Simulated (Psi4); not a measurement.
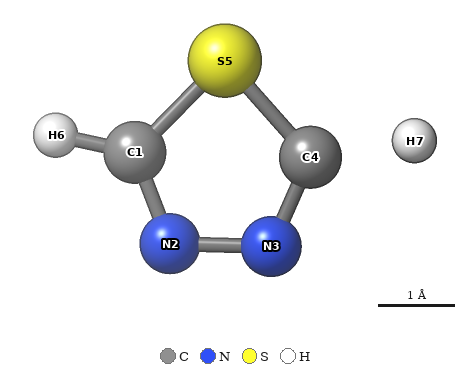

*The structure as given in the input (ball-and-stick view, seen on its broad side; atoms are numbered from 1 in the order of the input). Sticks are drawn by distance; a stretched bond gets none, so the picture shows separate pieces.*

## Run report: C$_{2}$H$_{2}$N$_{2}$S, energy and gradient calculation

C$_{2}$H$_{2}$N$_{2}$S (1,3,4-Thiadiazole), computed with wB97X/def2-SVP, RKS (Psi4 1.11).

A bond length was changed on purpose from its optimised value.

**The input (c2h2n2s.py)**
```python
import psi4

psi4.set_memory('2200 MB')
psi4.set_num_threads(1)
psi4.core.set_output_file('output.dat', False)

mol = psi4.geometry("""
0 1
C
N 1 1.294901
N 2 1.351467 1 112.55919
C 3 1.294908 2 112.55878 1 -0.00096
S 4 1.712135 3 114.21976 2 0.00285
H 1 1.080822 2 123.13586 3 -179.99946
H 4 1.4051 3 123.13515 2 -179.99981
units angstrom
symmetry c1
""")

psi4.set_options({
    'basis': 'def2-SVP',
    'puream': True,
    'e_convergence': 1e-09,
    'd_convergence': 1e-08,
    'scf_type': 'pk',
    'dft_radial_points': 99,
    'dft_spherical_points': 590,
})

energy_value, wavefunction = psi4.gradient('wb97x', return_wfn=True)
psi4.oeprop(wavefunction, 'MULLIKEN_CHARGES', 'WIBERG_LOWDIN_INDICES', 'DIPOLE')
print('gradient / Eh bohr^-1')
print(energy_value.np.round(6))
print(f'energy = {wavefunction.energy():.10f} Eh')
```

Hardware: 1 thread of Intel Xeon (Granite Rapids), 64 GiB of memory available, shared host.

Run as:
```bash
python c2h2n2s.py
```

**The program's output**
```
gradient() will perform analytic gradient computation.

   => Loading Basis Set <=

    Name: DEF2-SVP
    Role: ORBITAL
    Keyword: BASIS

         ---------------------------------------------------------
                                   SCF
                              RKS Reference
                        1 Threads,   2098 MiB Core
         ---------------------------------------------------------

  ==> Geometry <==

    Molecular point group: c1
    Full point group: C1

    Geometry (in Angstrom), charge = 0, multiplicity = 1:

       Center              X                  Y                   Z               Mass
    ------------   -----------------  -----------------  -----------------  -----------------
         C           -0.000010627920     1.116842550464    -0.377579963909    12.000000000000
         N           -0.000010627920     1.116842550464     0.917321036091    14.003074004430
         N           -0.000010627920    -0.131215201205     1.435794661832    14.003074004430
         C           -0.000030664243    -1.048736753762     0.522043640680    12.000000000000
         S            0.000026099620    -0.444594913286    -1.079961007125    31.972071174400
         H           -0.000002097975     2.021897775963    -0.968385544797     1.007825032230
         H           -0.000038887185    -2.423219482206     0.813768235358     1.007825032230

  Running in c1 symmetry.

  Rotational constants: A =      0.29375  B =      0.18861  C =      0.11486 [cm^-1]
  Rotational constants: A =   8806.54285  B =   5654.35201  C =   3443.44481 [MHz]
  Nuclear repulsion =  207.061454626783899

  Charge       = 0
  Multiplicity = 1
  Electrons    = 44
  Nalpha       = 22
  Nbeta        = 22

  ==> Algorithm <==

  SCF Algorithm Type is PK.
  DIIS enabled.
  MOM disabled.
  Fractional occupation disabled.
  Guess Type is SAD.
  Energy threshold   = 1.00e-09
  Density threshold  = 1.00e-08
  Integral threshold = 1.00e-12

  ==> Primary Basis <==

  Basis Set: DEF2-SVP
    Blend: DEF2-SVP
    Number of shells: 38
    Number of basis functions: 84
    Number of Cartesian functions: 89
    Spherical Harmonics?: true
    Max angular momentum: 2

  ==> DFT Potential <==

   => LibXC <=

    Version 7.1.2

   => Composite Functional: WB97X <=

    wB97X Hyb-GGA Exchange-Correlation Functional

    Deriv               =              1
    GGA                 =           TRUE
    Meta                =          FALSE

    Exchange Hybrid     =           TRUE
    MP2 Hybrid          =          FALSE

   => Exchange-Correlation Functionals <=

    1.0000   wB97X range-separated functional

   => Exact (HF) Exchange <=

    0.8423            HF,LR [omega = 0.3000]
    0.1577               HF

   => LibXC Density Thresholds  <==

    XC_HYB_GGA_XC_WB97X:  1.00E-14

   => Molecular Quadrature <=

    Radial Scheme          =       TREUTLER
    Pruning Scheme         =           NONE
    Nuclear Scheme         =       TREUTLER

    Blocking Scheme        =         OCTREE
    BS radius alpha        =              1
    Pruning alpha          =              1
    Radial Points          =             99
    Spherical Points       =            590
    Total Points           =         381908
    Total Blocks           =           2764
    Max Points             =            256
    Max Functions          =             84
    Weights Tolerance      =       1.00E-15

  ==> Integral Setup <==

  Using in-core PK algorithm.
   Calculation information:
      Number of atoms:                   7
      Number of AO shells:              38
      Number of primitives:             76
      Number of atomic orbitals:        89
      Number of basis functions:        84

      Integral cutoff                 1.00e-12
      Number of threads:                 1

  Performing in-core PK
  Using 19122705 doubles for integral storage.
  We computed 261665 shell quartets total.
  Whereas there are 274911 unique shell quartets.

  Computing range-separated integrals for PK
  We computed 261665 wK shell quartets total.
  Whereas there are 274911 wK unique shell quartets.

  ==> DiskJK: Disk-Based J/K Matrices <==

    J tasked:                  Yes
    K tasked:                  Yes
    wK tasked:                 Yes
    Omega:               3.000E-01
    Memory [MiB]:              798
    Schwarz Cutoff:          1E-12

  Cached 100.0% of DFT collocation blocks in 0.757 [GiB].

  Minimum eigenvalue in the overlap matrix is 3.2714864571E-03.
  Reciprocal condition number of the overlap matrix is 6.1203194933E-04.
    Using symmetric orthogonalization.

  ==> Pre-Iterations <==

  SCF Guess: Superposition of Atomic Densities via on-the-fly atomic UHF (no occupation information).

   -------------------------
    Irrep   Nso     Nmo
   -------------------------
     A         84      84
   -------------------------
    Total      84      84
   -------------------------

  ==> Iterations <==

                        Total Energy        Delta E     RMS |[F,P]|

   @RKS iter SAD:  -584.43148064323645   -5.84431e+02   0.00000e+00
   @RKS iter   1:  -584.57802926954105   -1.46549e-01   5.66407e-03 ADIIS/DIIS
   @RKS iter   2:  -584.53414692082640    4.38823e-02   7.13995e-03 ADIIS/DIIS
   @RKS iter   3:  -584.70559549804182   -1.71449e-01   7.33114e-04 ADIIS/DIIS
   @RKS iter   4:  -584.70750546403963   -1.90997e-03   3.17786e-04 ADIIS/DIIS
   @RKS iter   5:  -584.70793118523534   -4.25721e-04   1.01974e-04 ADIIS/DIIS
   @RKS iter   6:  -584.70799767148924   -6.64863e-05   2.14083e-05 DIIS
   @RKS iter   7:  -584.70800614574807   -8.47426e-06   8.83870e-06 DIIS
   @RKS iter   8:  -584.70800690305100   -7.57303e-07   3.52907e-06 DIIS
   @RKS iter   9:  -584.70800698086055   -7.78095e-08   1.42603e-06 DIIS
   @RKS iter  10:  -584.70800699700203   -1.61415e-08   3.69746e-07 DIIS
   @RKS iter  11:  -584.70800699912581   -2.12378e-09   9.73902e-08 DIIS
   @RKS iter  12:  -584.70800699923461   -1.08798e-10   3.60537e-08 DIIS
   @RKS iter  13:  -584.70800699924143   -6.82121e-12   2.04981e-08 DIIS
   @RKS iter  14:  -584.70800699924348   -2.04636e-12   4.96657e-09 DIIS
  Energy and wave function converged.

  ==> Post-Iterations <==

   Electrons on quadrature grid:
      Ntotal   =   43.9999996423 ; deviation = -3.577e-07

    Orbital Energies [Eh]
    ---------------------

    Doubly Occupied:

       1A    -88.887168     2A    -14.443458     3A    -14.442532
       4A    -10.370822     5A    -10.349230     6A     -8.097106
       7A     -6.063744     8A     -6.059813     9A     -6.056914
      10A     -1.179673    11A     -0.961208    12A     -0.954961
      13A     -0.747550    14A     -0.705314    15A     -0.624298
      16A     -0.573895    17A     -0.545016    18A     -0.514801
      19A     -0.419616    20A     -0.410424    21A     -0.398696
      22A     -0.371677

    Virtual:

      23A      0.038508    24A      0.089786    25A      0.109369
      26A      0.112050    27A      0.180735    28A      0.234823
      29A      0.295328    30A      0.323248    31A      0.415602
      32A      0.467414    33A      0.508303    34A      0.537461
      35A      0.569937    36A      0.571386    37A      0.585207
      38A      0.622273    39A      0.674968    40A      0.690411
      41A      0.736267    42A      0.749804    43A      0.768893
      44A      0.773184    45A      0.799425    46A      0.802353
      47A      0.852790    48A      0.899773    49A      0.923145
      50A      0.955097    51A      0.990818    52A      0.994681
      53A      1.052661    54A      1.185159    55A      1.202610
      56A      1.218202    57A      1.238988    58A      1.267985
      59A      1.405588    60A      1.472222    61A      1.620332
      62A      1.690018    63A      1.764603    64A      1.772818
      65A      1.821970    66A      1.865414    67A      1.878417
      68A      2.013067    69A      2.040782    70A      2.187181
      71A      2.213044    72A      2.247492    73A      2.305562
      74A      2.427266    75A      2.542036    76A      2.636813
      77A      2.655240    78A      2.790765    79A      2.892328
      80A      2.928825    81A      3.030780    82A      3.108262
      83A      3.405981    84A      3.510246

    Final Occupation by Irrep:
              A
    DOCC [    22 ]
    NA   [    22 ]
    NB   [    22 ]

  @RKS Final Energy:  -584.70800699924348

   => Energetics <=

    Nuclear Repulsion Energy =            207.0614546267838989
    One-Electron Energy =               -1212.0210055276852472
    Two-Electron Energy =                 457.5601702439155360
    DFT Exchange-Correlation Energy =     -37.3086263422576039
    Empirical Dispersion Energy =           0.0000000000000000
    VV10 Nonlocal Energy =                  0.0000000000000000
    Total Energy =                       -584.7080069992434801

Computation Completed

Properties will be evaluated at   0.000000,   0.000000,   0.000000 [a0]

Properties computed using the SCF density matrix

 Multipole Moments:

 ------------------------------------------------------------------------------------
     Multipole            Electronic (a.u.)      Nuclear  (a.u.)        Total (a.u.)
 ------------------------------------------------------------------------------------

 L = 1.  Multiply by 2.5417464519 to convert [e a0] to [Debye]
 Dipole X            :          0.0000461           -0.0000377            0.0000084
 Dipole Y            :         -0.1247202           -0.3908220           -0.5155422
 Dipole Z            :         -1.0433355           -0.1802827           -1.2236181
 Magnitude           :                                                    1.3277895

 ------------------------------------------------------------------------------------

	total time  =         14 seconds =       0.23 minutes

         ------------------------------------------------------------
                                   SCF GRAD
         ------------------------------------------------------------

  ==> Geometry <==

    Molecular point group: c1
    Full point group: C1

    Geometry (in Angstrom), charge = 0, multiplicity = 1:

       Center              X                  Y                   Z               Mass
    ------------   -----------------  -----------------  -----------------  -----------------
         C           -0.000010627920     1.116842550464    -0.377579963909    12.000000000000
         N           -0.000010627920     1.116842550464     0.917321036091    14.003074004430
         N           -0.000010627920    -0.131215201205     1.435794661832    14.003074004430
         C           -0.000030664243    -1.048736753762     0.522043640680    12.000000000000
         S            0.000026099620    -0.444594913286    -1.079961007125    31.972071174400
         H           -0.000002097975     2.021897775963    -0.968385544797     1.007825032230
         H           -0.000038887185    -2.423219482206     0.813768235358     1.007825032230

  Nuclear repulsion =  207.061454626783899

  ==> Basis Set <==

  Basis Set: DEF2-SVP
    Blend: DEF2-SVP
    Number of shells: 38
    Number of basis functions: 84
    Number of Cartesian functions: 89
    Spherical Harmonics?: true
    Max angular momentum: 2

  ==> DirectJKGrad: Integral-Direct SCF Gradients <==

    Gradient:                    1
    J tasked:                  Yes
    K tasked:                  Yes
    wK tasked:                 Yes
    Omega:               3.000E-01
    Integrals threads:           1
    Schwarz Cutoff:          1E-12

  ==> DFT Potential <==

   => LibXC <=

    Version 7.1.2

   => Composite Functional: WB97X <=

    wB97X Hyb-GGA Exchange-Correlation Functional

    Deriv               =              1
    GGA                 =           TRUE
    Meta                =          FALSE

    Exchange Hybrid     =           TRUE
    MP2 Hybrid          =          FALSE

   => Exchange-Correlation Functionals <=

    1.0000   wB97X range-separated functional

   => Exact (HF) Exchange <=

    0.8423            HF,LR [omega = 0.3000]
    0.1577               HF

   => LibXC Density Thresholds  <==

    XC_HYB_GGA_XC_WB97X:  1.00E-14

   => Molecular Quadrature <=

    Radial Scheme          =       TREUTLER
    Pruning Scheme         =           NONE
    Nuclear Scheme         =       TREUTLER

    Blocking Scheme        =         OCTREE
    BS radius alpha        =              1
    Pruning alpha          =              1
    Radial Points          =             99
    Spherical Points       =            590
    Total Points           =         381908
    Total Blocks           =           2764
    Max Points             =            256
    Max Functions          =             84
    Weights Tolerance      =       1.00E-15

  -Total Gradient:
     Atom            X                  Y                   Z
    ------   -----------------  -----------------  -----------------
       1       -0.000004055466     0.002059958480    -0.004768376721
       2        0.000000757870    -0.001892312155     0.000478766882
       3        0.000004437406     0.008986941970    -0.000504710396
       4       -0.000005113464     0.090258734066    -0.026713374610
       5        0.000004628274     0.005525040203     0.006132077469
       6        0.000000114315    -0.006855563032     0.004272662032
       7       -0.000000757707    -0.098163152352     0.020995475405

	total time  =          6 seconds =       0.10 minutes

Properties will be evaluated at   0.000000,   0.000000,   0.000000 [a0]
OEProp: No title given, name of density matrix used for the following properties is 'SCF density'

 Multipole Moments:

 ------------------------------------------------------------------------------------
     Multipole            Electronic (a.u.)      Nuclear  (a.u.)        Total (a.u.)
 ------------------------------------------------------------------------------------

 L = 1.  Multiply by 2.5417464519 to convert [e a0] to [Debye]
 Dipole X            :          0.0000461           -0.0000377            0.0000084
 Dipole Y            :         -0.1247202           -0.3908220           -0.5155422
 Dipole Z            :         -1.0433355           -0.1802827           -1.2236181
 Magnitude           :                                                    1.3277895

 ------------------------------------------------------------------------------------
  Mulliken Charges: (a.u.)
   Center  Symbol    Alpha    Beta     Spin     Total
       1     C     3.00952  3.00952  0.00000 -0.01905
       2     N     3.54831  3.54831  0.00000 -0.09663
       3     N     3.54748  3.54748  0.00000 -0.09495
       4     C     3.05236  3.05236  0.00000 -0.10471
       5     S     7.96433  7.96433  0.00000  0.07134
       6     H     0.45747  0.45747  0.00000  0.08507
       7     H     0.42054  0.42054  0.00000  0.15893

   Total alpha = 22.00000, Total beta = 22.00000, Total charge = -0.00000

  Wiberg Bond Indices using Orthogonal Lowdin Orbitals:

  Irrep: 1 Size: 7 x 7

                 1                   2                   3                   4                   5

    1     0.00000000000000     1.88632383586960     0.11904083329447     0.15432214632597     1.33687446316583
    2     1.88632383586960     0.00000000000000     1.38817513136168     0.11833479342742     0.18071859283774
    3     0.11904083329447     1.38817513136168     0.00000000000000     1.91731534124050     0.18010994740337
    4     0.15432214632597     0.11833479342742     1.91731534124050     0.00000000000000     1.35206430814258
    5     1.33687446316583     0.18071859283774     0.18010994740337     1.35206430814258     0.00000000000000
    6     0.96883070520519     0.05738131387548     0.01540974324206     0.01150086512896     0.03702577481672
    7     0.01387752801146     0.02109038417874     0.04063501125815     0.91493397441265     0.02979668837124

                 6                   7

    1     0.96883070520519     0.01387752801146
    2     0.05738131387548     0.02109038417874
    3     0.01540974324206     0.04063501125815
    4     0.01150086512896     0.91493397441265
    5     0.03702577481672     0.02979668837124
    6     0.00000000000000     0.00090392696507
    7     0.00090392696507     0.00000000000000

  Atomic Valences:

 #  #
 Irrep: 1
      1:    4.479269511872521
      2:    3.652024051550655
      3:    3.660686007800215
      4:    4.468471428678091
      5:    3.116589774737473
      6:    1.091052329233479
      7:    1.021237513197299
```

**Standard output**
```
gradient / Eh bohr^-1
[[-4.0000e-06  2.0600e-03 -4.7680e-03]
 [ 1.0000e-06 -1.8920e-03  4.7900e-04]
 [ 4.0000e-06  8.9870e-03 -5.0500e-04]
 [-5.0000e-06  9.0259e-02 -2.6713e-02]
 [ 5.0000e-06  5.5250e-03  6.1320e-03]
 [ 0.0000e+00 -6.8560e-03  4.2730e-03]
 [-1.0000e-06 -9.8163e-02  2.0995e-02]]
energy = -584.7080069992 Eh
```

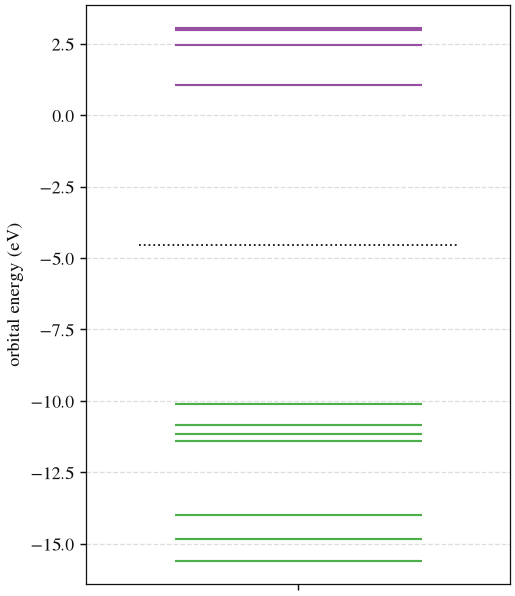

*Orbital energies near the frontier; the dotted line parts filled from empty levels, and levels within 0.02 eV of each other stand side by side.*

Highest filled −10.11 eV, lowest empty 1.05 eV, 11.16 eV apart.

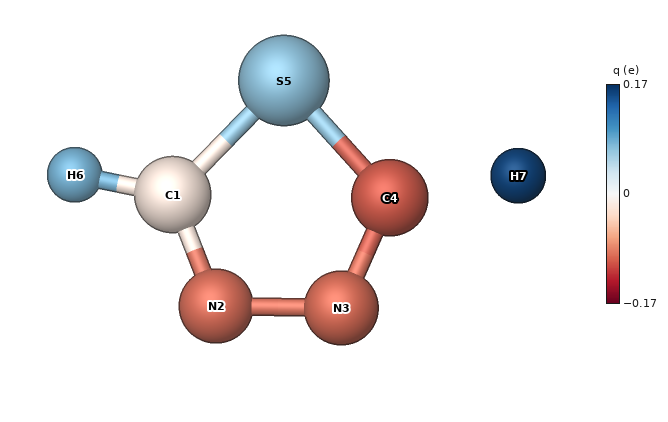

*Mulliken charges, as the colour of each atom (ball-and-stick view, seen on its broad side; atoms are numbered from 1 in the order of the input).*

By element: C −0.10 to −0.02, N −0.10 to −0.09, S +0.07 and H +0.09 to +0.16 e.

**Results in brief**

| quantity | value |
| --- | --- |
| outcome | converged |
| total energy | −584.708007 hartree |
| basis functions | 84 |
| largest force | 5.162 eV/Å |
| HOMO | −10.11 eV |
| LUMO | 1.05 eV |
| dipole moment | 3.37 D |
| wall time | 21 s |
| peak memory | 1.1 GiB |
